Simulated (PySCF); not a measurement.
# C4H7FO4: runs on many settings, part 2 of 2

PySCF 2.14.0. Atoms count from 0.

## 5. Ultraviolet spectrum: CAM-B3LYP/pcseg-1 in acetonitrile

The job: settings as JSON, then the geometry in Å.

```
{"job": {"kind": "uv", "xc": "CAM-B3LYP", "basis": "pcseg-1", "solvent": "acetonitrile", "nstates": 6, "ntriplets": 5, "tda": false, "scf": {"damp": 0.1}}, "charge": 0, "multiplicity": 1}
O      2.782279    -0.296027     0.547480
C      1.731581    -1.041783     0.023807
C      0.367473    -0.376385     0.255570
F      0.061504    -0.407183     1.618696
O      0.443872     0.949229    -0.118410
C     -0.819807     1.582035    -0.085347
O     -1.757049     0.881898    -0.842890
C     -1.858350    -0.428418    -0.376029
O     -0.604535    -1.084227    -0.407071
H      2.695885     0.617130     0.245321
H      1.730218    -2.010829     0.525128
H      1.825302    -1.190667    -1.060613
H     -0.686732     2.563707    -0.540318
H     -1.153600     1.673173     0.963535
H     -2.255376    -0.445695     0.654434
H     -2.510264    -0.977012    -1.055655
```

With the program's defaults for keys left out, this is: TDDFT CAM-B3LYP/pcseg-1, vertical, IEF-PCM acetonitrile (non-equilibrium linear response), core orbitals frozen in the response.

Output:

```text
damping 0.10 in the first 6 cycles
final grid: 138872 points
cycle   1  E = -556.8247509486  dE =  1.880e+00  |g| = 1.157e+00  |ddm| = 3.934e+00
cycle   2  E = -556.8554500428  dE = -3.070e-02  |g| = 1.122e+00  |ddm| = 1.405e+00
cycle   3  E = -556.8750043280  dE = -1.955e-02  |g| = 1.072e+00  |ddm| = 1.295e+00
cycle   4  E = -556.8786579509  dE = -3.654e-03  |g| = 1.067e+00  |ddm| = 1.260e+00
cycle   5  E = -556.8909857277  dE = -1.233e-02  |g| = 1.033e+00  |ddm| = 1.235e+00
cycle   6  E = -556.7962969952  dE =  9.469e-02  |g| = 1.276e+00  |ddm| = 1.372e+00
cycle   7  E = -556.6896727586  dE =  1.066e-01  |g| = 1.502e+00  |ddm| = 1.628e+00
cycle   8  E = -557.0714773657  dE = -3.818e-01  |g| = 3.759e-02  |ddm| = 8.543e-01
cycle   9  E = -557.0716049443  dE = -1.276e-04  |g| = 2.836e-02  |ddm| = 4.440e-02
cycle  10  E = -557.0717428349  dE = -1.379e-04  |g| = 3.873e-03  |ddm| = 1.909e-02
cycle  11  E = -557.0717457620  dE = -2.927e-06  |g| = 8.877e-04  |ddm| = 3.759e-03
cycle  12  E = -557.0717459326  dE = -1.706e-07  |g| = 3.061e-04  |ddm| = 1.359e-03
cycle  13  E = -557.0717459517  dE = -1.914e-08  |g| = 1.024e-04  |ddm| = 3.944e-04
cycle  14  E = -557.0717459538  dE = -2.092e-09  |g| = 1.782e-05  |ddm| = 1.529e-04
cycle  15  E = -557.0717459539  dE = -7.526e-11  |g| = 7.764e-06  |ddm| = 3.099e-05
converged SCF energy = -557.0717459539

Static polarisability (au): isotropic 64.289, principal 57.474 67.168 68.226

Singlet excitations
state   eV       nm        f      main configurations
  1   8.3083    149.2   0.00208   H->L 0.54, H->L+1 0.32
  2   9.1718    135.2   0.02502   H-1->L 0.51, H-1->L+1 0.23, H->L 0.09
  3   9.6184    128.9   0.04661   H->L+2 0.59, H->L+4 0.26
  4   9.7173    127.6   0.00592   H-2->L 0.61, H-1->L+1 0.12
  5   9.7444    127.2   0.00626   H-1->L 0.19, H->L+1 0.17, H-2->L+1 0.11
  6   9.9358    124.8   0.04049   H-1->L+1 0.21, H-3->L 0.14, H-4->L 0.10

Triplet excitations (Tamm-Dancoff, eV): 7.8019 8.7879 9.2190 9.3540 9.4931
```

It took 50 s on 1 thread of Arm Neoverse V1, shared host; peak memory 0.97 GiB.

The orbitals next to the gap, with their largest atomic shares:

```csv
orbital,eV,atoms
HOMO−3,-10.91,"O6 35 %, O8 22 %, O4 20 %"
HOMO−2,-10.56,"O4 40 %, O8 36 %, F3 6 %"
HOMO−1,-10.03,"O6 41 %, H14 9 %, O0 8 %"
HOMO,-9.66,"O0 58 %, C1 9 %, H11 8 %"
LUMO,2.60,"H9 21 %, H11 10 %, H12 9 %"
LUMO+1,3.01,"H9 20 %, H14 13 %, H13 13 %"
LUMO+2,3.47,"H10 26 %, H15 16 %, H9 13 %"
```

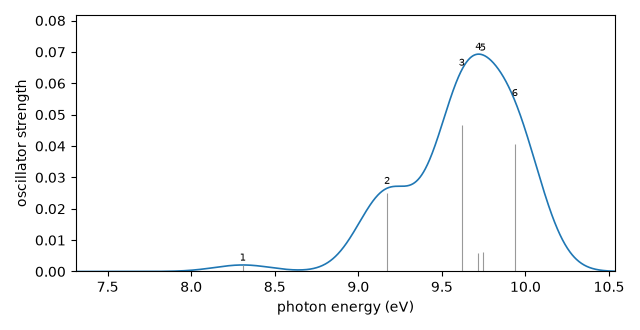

Absorption spectrum from the 6 singlet states computed; above the last one it falls off for lack of states. Lines are broadened to a width of 0.40 eV (Gaussian).

Ground-state properties from the same run:

| property | computed |
| --- | --- |
| dipole moment (D) | 2.85 |
| polarisability (Å³) | 9.53 |
| HOMO–LUMO gap (eV) | 12.26 |
| −ε(HOMO) (eV) | 9.66 |

## 6. Nuclear shieldings: BP86/ANO-RCC-VDZP

The job, as its differences from that of step 5:

```diff
@@ -1,2 +1,2 @@
-{"job": {"kind": "uv", "xc": "CAM-B3LYP", "basis": "pcseg-1", "solvent": "acetonitrile", "nstates": 6, "ntriplets": 5, "tda": false, "scf": {"damp": 0.1}}, "charge": 0, "multiplicity": 1}
+{"job": {"kind": "nmr", "xc": "BP86", "basis": "ANO-RCC-VDZP", "pop": false, "grid": 3}, "charge": 0, "multiplicity": 1}
 O      2.782279    -0.296027     0.547480
```

Method: GIAO BP86/ANO-RCC-VDZP NMR shielding, non-relativistic, gas phase.

Output:

```text
coarse grid: 14120 points
cycle   1  E = -557.2570089387  dE =  1.581e+00  |g| = 1.240e+00  |ddm| = 5.663e+00
cycle   2  E = -556.4906685101  dE =  7.663e-01  |g| = 2.385e+00  |ddm| = 2.837e+00
cycle   3  E = -557.5336222914  dE = -1.043e+00  |g| = 1.832e-01  |ddm| = 1.992e+00
cycle   4  E = -557.5382825409  dE = -4.660e-03  |g| = 1.160e-01  |ddm| = 2.676e-01
cycle   5  E = -557.5407243793  dE = -2.442e-03  |g| = 2.893e-02  |ddm| = 1.127e-01
cycle   6  E = -557.5408622811  dE = -1.379e-04  |g| = 1.209e-02  |ddm| = 3.199e-02
cycle   7  E = -557.5408888110  dE = -2.653e-05  |g| = 2.613e-03  |ddm| = 1.054e-02
cycle   8  E = -557.5408901099  dE = -1.299e-06  |g| = 6.141e-04  |ddm| = 2.659e-03
final grid: 195720 points
cycle   9  E = -557.5409288327  dE = -6.127e-05  |g| = 1.305e-02  |ddm| = 5.546e-02
cycle  10  E = -557.5408511052  dE =  7.773e-05  |g| = 2.418e-02  |ddm| = 2.633e-02
cycle  11  E = -557.5409599015  dE = -1.088e-04  |g| = 1.518e-03  |ddm| = 1.784e-02
cycle  12  E = -557.5409603975  dE = -4.960e-07  |g| = 4.845e-04  |ddm| = 1.850e-03
cycle  13  E = -557.5409604366  dE = -3.914e-08  |g| = 1.517e-04  |ddm| = 4.379e-04
cycle  14  E = -557.5409604416  dE = -4.931e-09  |g| = 3.252e-05  |ddm| = 1.294e-04
cycle  15  E = -557.5409604417  dE = -1.705e-10  |g| = 1.375e-05  |ddm| = 3.872e-05
converged SCF energy = -557.5409604417

GIAO shielding tensors (ppm)
atom      isotropic    diamagn.    paramagn.     s11        s22        s33       span
  0 O      319.384     384.051     -64.667    279.006    310.985    368.162     89.155
  1 C      114.821     242.860    -128.040     92.742    107.741    143.978     51.236
  2 C       58.829     247.555    -188.726     47.642     49.036     79.810     32.169
  3 F      286.078     475.875    -189.797    161.319    325.664    371.251    209.932
  4 O      204.204     397.931    -193.727    147.226    185.213    280.173    132.947
  5 C       94.622     241.398    -146.775     72.101     91.940    119.826     47.725
  6 O      233.676     392.013    -158.336    170.507    212.555    317.968    147.461
  7 C       95.311     241.029    -145.718     73.777     92.059    120.095     46.318
  8 O      201.318     396.145    -194.827    147.641    187.858    268.455    120.814
  9 H       30.232      33.019      -2.787     19.723     29.905     41.067     21.344
 10 H       27.917      29.383      -1.466     24.603     28.483     30.664      6.061
 11 H       27.801      30.760      -2.959     23.228     28.676     31.499      8.271
 12 H       26.512      29.807      -3.295     22.283     26.106     31.146      8.863
 13 H       25.653      30.948      -5.295     21.397     25.473     30.090      8.694
 14 H       25.708      30.631      -4.923     21.388     25.596     30.141      8.753
 15 H       26.600      29.290      -2.690     22.520     25.944     31.337      8.817
```

Wall time 2.1 min (1 thread of Arm Neoverse V1, shared host); peak memory 0.71 GiB.

This run: δ C2 127.1, C5 90.9, C1 71.1, O4 128.5, H13 6.09, H12 5.21 ppm (means over like atoms).

## 7. Run by run: NMR shifts

Shifts (ppm) of some atoms, chosen among heavy atoms and hydrogens apart, means over like atoms, with basis size and wall time:

```csv
run,C2,C5,H13,H9,O4,O6,F3,functions,time
PBE0/def2-SVP,119.9,84.7,5.56,0.84,109.1,82.6,-107.3,161,26 s
PBE0/pcSseg-1,123.2,90.8,5.75,1.28,122.9,93.3,-124.8,188,26 s
BP86/ANO-RCC-VDZP,127.1,90.9,6.09,1.53,128.5,97.6,-138.2,161,2.1 min
```

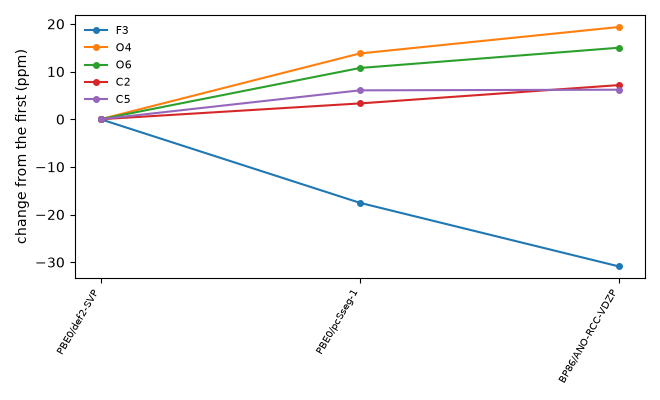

How five of the tabulated atoms move from run to run.

## 8. What came out

What follows sums up all 2 parts.

```
                                                               quantity                        value
                     largest coupling of the table (X3LYP/ANO-RCC-VDZP)     1J(C,F) C2–F3, -174.9 Hz
13C shifts against TMS (PBE0/def2-SVP, means over atoms taken as alike)        119.9, 84.7, 66.4 ppm
 1H shifts against TMS (PBE0/def2-SVP, means over atoms taken as alike)   5.56, 4.94, 3.82, 0.84 ppm
17O shifts against H2O (PBE0/def2-SVP, means over atoms taken as alike)         109.1, 82.6, 6.9 ppm
                               19F shifts against CFCl3 (PBE0/def2-SVP)                   -107.3 ppm
                                  surface potential, least and greatest           -1.61 V and 1.60 V
                                     lowest singlet (CAM-B3LYP/pcseg-1)  8.31 eV (149 nm), f = 0.002
                               brightest single state of those computed  state 3, 9.62 eV, f = 0.047
                                                         lowest triplet                      7.80 eV
                                               range of the shift of F3         -138.2 to -107.3 ppm
```

Single values in the summary come from the first run of each kind that ended normally (X3LYP/ANO-RCC-VDZP; PBE0/def2-SVP; CAM-B3LYP/pcseg-1), which need not be the best level. Of the pairs tabulated at X3LYP/ANO-RCC-VDZP, C2–F3 couples most strongly (-174.9 Hz; Fermi contact -176.1 Hz). Couplings across rotatable bonds belong to this one conformer; where others are populated, the observed values are averages. At PBE0/def2-SVP: Shielding is most anisotropic at F3 (span 189 ppm, paramagnetic term -160 ppm). The first singlet state (HOMO→LUMO 0.54, HOMO→LUMO+1 0.32) lies at 8.31 eV and is weak; of the 6 states computed, the strongest absorption comes from state 3 at 9.62 eV (the last state computed is bright too, and its partners may lie past the list). The lowest triplet lies 0.51 eV below the lowest singlet (triplets in Tamm-Dancoff, singlets in full TDDFT). The basis of CAM-B3LYP/pcseg-1 has no diffuse functions, so Rydberg states are missing and the high states are unreliable. In ppm, F3 moves most: its shift spreads over 30.9 ppm, from -138.2 (BP86/ANO-RCC-VDZP) to -107.3 (PBE0/def2-SVP). Couplings from bases without tight functions are rough.
